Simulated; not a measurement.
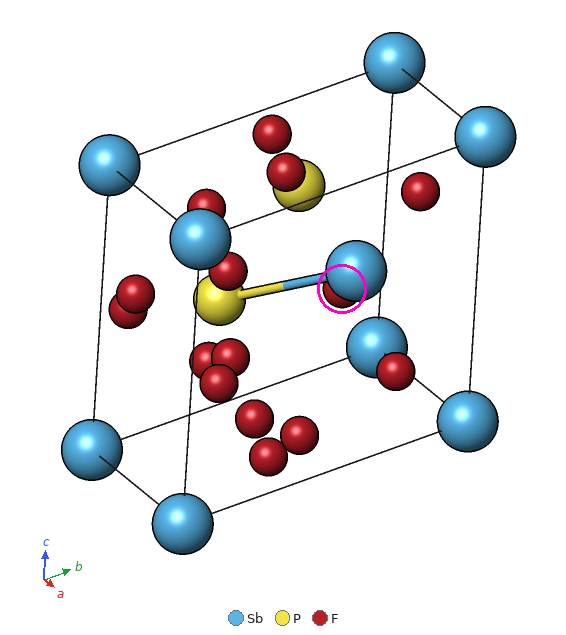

Drawn in the ball-and-stick manner and seen slightly off an axis. The simulation cell is outlined; an atom on or near a face, edge or corner is repeated at each equivalent position.

The box has a = 6.744 Å, b = 6.303 Å, c = 5.878 Å, α = 81.89°, β = 77.12°, γ = 105.20°.

The bonds drawn are P–Sb up to 3.20 Å (cut-off distances).

Question: Find the formula by counting the atoms in the cell.

Answer: SbPF$_{5}$. The cell holds 2 Sb, 2 P, 10 F, counting shared atoms by their share.

Question: What are the coordination numbers?

Answer: From the bonds in the picture, the coordination numbers come out as Sb 0 to 1 (mean 0.5) and P 0 to 1 (mean 0.5).

Question: Do the atoms sit on an ordered lattice pattern here?

Answer: No. The atoms show no order inside the cell (space group P1); it is a periodic model of a disordered solid.

The picture shows a made-up disordered cell; the geometry isn't optimised. It went into a calculation with the program.

At this level of theory the cell isn't at rest (force components up to 3.7 eV/Å), so its distances can differ from those at equilibrium, the more so the softer the solid.

Run time: the run behind this (14 atoms in its input) took 48 s (wall time) on 2 threads (processor not recorded). The program was a development build.
